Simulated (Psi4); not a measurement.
**Si2NH6 (SMILES [SiH2]N[SiH3]): U-wB97X-V/cc-pVDZ**

Aim: the vertical ionisation energy of Si2NH6 at U-wB97X-V/cc-pVDZ, from 2 runs. 

Program for the calculation: Psi4 1.11.

3 further runs of the same task are left out: 1 that didn't finish, 2 set aside as unsound or not needed.

### 1 The structure to begin with

The species is Si2NH6 (9 atoms), meant as a doublet with charge 0. SMILES: `[SiH2]N[SiH3]`. Geometry: relaxed at PBE0-D4/def2-TZVP. This is one conformer, not always the lowest.

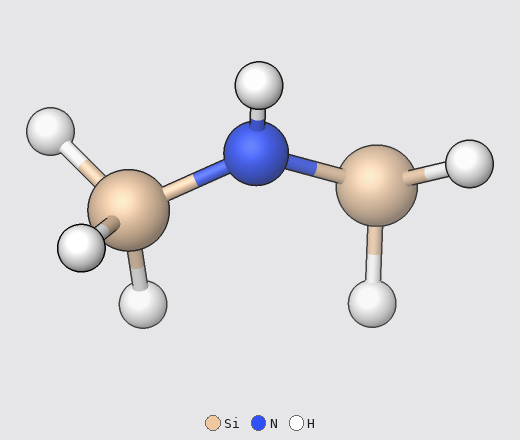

Viewed from a chosen angle; silicon light orange, nitrogen blue, hydrogen white.

### 2 A single-point energy at U-wB97X-V/cc-pVDZ

Contents of h6nsi2.xyz:

```xyz
9
H6NSi2
Si    -1.200900     0.925300    -0.948400
N      0.196900     0.625800     0.025200
Si     0.611700    -0.820500     0.880200
H     -1.616500    -0.372000    -1.554500
H     -0.842900     1.913400    -2.010900
H      0.764100     1.439300     0.222200
H      1.982600    -1.276500     0.525400
H     -0.378200    -1.853400     0.488500
H      0.571600    -0.627700     2.355400
```

Contents of h6nsi2.py:

```python
import psi4

psi4.set_memory(1600000000)
psi4.set_num_threads(1)
psi4.core.set_output_file('psi4.out', False)

with open('h6nsi2.xyz') as f:
    atoms = ''.join(f.readlines()[2:])
mol = psi4.geometry('0 2\n' + atoms + 'symmetry c1')

psi4.set_options({
    'reference': 'uks',
    'puream': True,
    'e_convergence': 1e-09,
    'd_convergence': 1e-08,
    'scf_type': 'pk',
    'dft_radial_points': 99,
    'dft_spherical_points': 590,
    'maxiter': 100,
})

e_tot, wfn = psi4.energy('wb97x-v/cc-pVDZ', return_wfn=True)
print('E =', round(e_tot, 9))
for k, v in sorted(psi4.core.scalar_variables().items()):
    print(f'{k:45s} {v:18.10f}')
```

Run with:

```console
python h6nsi2.py
```

psi4.out:

```text
[...]
  Running in c1 symmetry.
[...]
  Nuclear repulsion =  147.533691464414403
[...]
  Multiplicity = 2
[...]
  Nalpha       = 21
  Nbeta        = 20
[...]
    Number of basis functions: 80
[...]
   @UKS iter   1:  -637.06555077497239   -5.30193e-01   6.77218e-03 DIIS/ADIIS
[...]
   @UKS iter  12:  -637.20212046651113   -1.89857e-11   9.76348e-09 DIIS
[...]
   @S^2 Observed:                7.522433475E-01
[...]
    Orbital Energies [Eh]
    ---------------------
    Alpha Occupied:
       1A    -66.169275     2A    -66.163362     3A    -14.414182
       4A     -5.408207     5A     -5.402009     6A     -3.759282
       7A     -3.757744     8A     -3.757366     9A     -3.754075
      10A     -3.752026    11A     -3.750503    12A     -0.987507
      13A     -0.678461    14A     -0.654476    15A     -0.554932
      16A     -0.491323    17A     -0.473908    18A     -0.451410
      19A     -0.438368    20A     -0.399814    21A     -0.276279
    Alpha Virtual:
      22A      0.090469    23A      0.135354    24A      0.145797
      25A      0.158212    26A      0.168437    27A      0.180484
[...]
  @UKS Final Energy:  -637.20212046651113
   => Energetics <=
    Nuclear Repulsion Energy =            147.5336914644144031
    One-Electron Energy =               -1173.5899676331382580
    Two-Electron Energy =                 426.0845894827474467
    DFT Exchange-Correlation Energy =     -37.3976273156734251
    Empirical Dispersion Energy =           0.0000000000000000
    VV10 Nonlocal Energy =                  0.1671935351385815
    Total Energy =                       -637.2021204665111327
[...]
 Multipole Moments:
 ------------------------------------------------------------------------------------
     Multipole            Electronic (a.u.)      Nuclear  (a.u.)        Total (a.u.)
 ------------------------------------------------------------------------------------
 L = 1.  Multiply by 2.5417464519 to convert [e a0] to [Debye]
 Dipole X            :         -1.1199404            1.4243407            0.3044002
 Dipole Y            :          1.7649222           -1.5412695            0.2236527
 Dipole Z            :          0.0285482            0.1368717            0.1654199
 Magnitude           :                                                    0.4123636
[...]
```

The script printed:

```text
E = -637.202120467
CURRENT ENERGY                                   -637.2021204665
CURRENT REFERENCE ENERGY                         -637.2021204665
DD SOLVATION ENERGY                                 0.0000000000
DFT FUNCTIONAL TOTAL ENERGY                      -637.2021204665
DFT TOTAL ENERGY                                 -637.2021204665
DFT VV10 ENERGY                                     0.1671935351
DFT XC ENERGY                                     -37.3976273157
GRID ELECTRONS ALPHA                               21.0000010482
GRID ELECTRONS BETA                                20.0000006752
GRID ELECTRONS TOTAL                               41.0000017234
NUCLEAR REPULSION ENERGY                          147.5336914644
ONE-ELECTRON ENERGY                             -1173.5899676331
PCM POLARIZATION ENERGY                             0.0000000000
PE ENERGY                                           0.0000000000
SCF ITERATION ENERGY                             -637.2021204665
SCF ITERATIONS                                     12.0000000000
SCF TOTAL ENERGY                                 -637.2021204665
TWO-ELECTRON ENERGY                               426.0845894827
XC GRID RADIAL POINTS                              99.0000000000
XC GRID SPHERICAL POINTS                          590.0000000000
XC GRID TOTAL POINTS                           497391.0000000000
```

Wall time 6.2 min (1 thread of AMD EPYC, shared host); peak memory 0.96 GiB.

### 3 The singlet cation

Contents of calc.inp:

```
memory 1600 MB

molecule m {
  1 1
  Si    -1.200900     0.925300    -0.948400
  N      0.196900     0.625800     0.025200
  Si     0.611700    -0.820500     0.880200
  H     -1.616500    -0.372000    -1.554500
  H     -0.842900     1.913400    -2.010900
  H      0.764100     1.439300     0.222200
  H      1.982600    -1.276500     0.525400
  H     -0.378200    -1.853400     0.488500
  H      0.571600    -0.627700     2.355400
  units angstrom
  symmetry c1
}

set globals {
  basis                cc-pVDZ
  reference            rks
  puream               true
  e_convergence        1e-09
  d_convergence        1e-08
  scf_type             pk
  dft_radial_points    99
  dft_spherical_points 590
}

energy_value = energy("wb97x-v")
print_variables()
```

Run with:

```console
psi4 calc.inp calc.out -n 1
```

calc.out:

```text
[...]
  Running in c1 symmetry.
[...]
  Nuclear repulsion =  147.533691464414403
[...]
  Multiplicity = 1
[...]
  Nalpha       = 20
  Nbeta        = 20
[...]
    Number of basis functions: 80
[...]
   @RKS iter   1:  -636.78696101706078   -2.51603e-01   6.31022e-03 ADIIS/DIIS
[...]
   @RKS iter  12:  -636.92513906503541   -2.95586e-12   3.34350e-09 DIIS
[...]
    Orbital Energies [Eh]
    ---------------------
    Doubly Occupied:
       1A    -66.455521     2A    -66.339051     3A    -14.665537
       4A     -5.690202     5A     -5.580191     6A     -4.044637
       7A     -4.038540     8A     -4.036769     9A     -3.932596
      10A     -3.928735    11A     -3.928340    12A     -1.219810
      13A     -0.898401    14A     -0.866013    15A     -0.768241
      16A     -0.706529    17A     -0.679931    18A     -0.666305
      19A     -0.610659    20A     -0.581777
[...]
  @RKS Final Energy:  -636.92513906503541
   => Energetics <=
    Nuclear Repulsion Energy =            147.5336914644144031
    One-Electron Energy =               -1164.4449757263714673
    Two-Electron Energy =                 417.0735962615062817
    DFT Exchange-Correlation Energy =     -37.2520154361742399
    Empirical Dispersion Energy =           0.0000000000000000
    VV10 Nonlocal Energy =                  0.1645643715895668
    Total Energy =                       -636.9251390650354097
[...]
 Multipole Moments:
 ------------------------------------------------------------------------------------
     Multipole            Electronic (a.u.)      Nuclear  (a.u.)        Total (a.u.)
 ------------------------------------------------------------------------------------
 L = 1.  Multiply by 2.5417464519 to convert [e a0] to [Debye]
 Dipole X            :         -2.4547617            1.4243407           -1.0304210
 Dipole Y            :          2.7836107           -1.5412695            1.2423412
 Dipole Z            :         -0.9257594            0.1368717           -0.7888877
 Magnitude           :                                                    1.7965308
[...]
```

It took 5.8 min on 1 thread of AMD EPYC, shared host; peak memory 0.96 GiB.

### 4 Summary of results

At U-wB97X-V/cc-pVDZ:

| quantity | value |
| --- | --- |
| doublet Si2NH6: total energy | -637.20212 Eh |
| doublet Si2NH6: dipole moment | 1.05 D |
| doublet Si2NH6: HOMO energy (highest over α and β) | -7.52 eV |
| doublet Si2NH6: LUMO energy (lowest over α and β) | -0.02 eV |
| doublet Si2NH6: ⟨S²⟩ | 0.752 |
| singlet cation: total energy | -636.92514 Eh |
| singlet cation: HOMO energy | -15.83 eV |
| singlet cation: LUMO energy | -7.48 eV |
| singlet cation: HOMO–LUMO gap | 8.35 eV |
| vertical ionisation energy (to the singlet cation) | 7.537 eV |

**Reading.** Removing an electron at fixed nuclei costs 7.54 eV (174 kcal/mol). Only the singlet of the ionised species was computed; a triplet could lie lower.
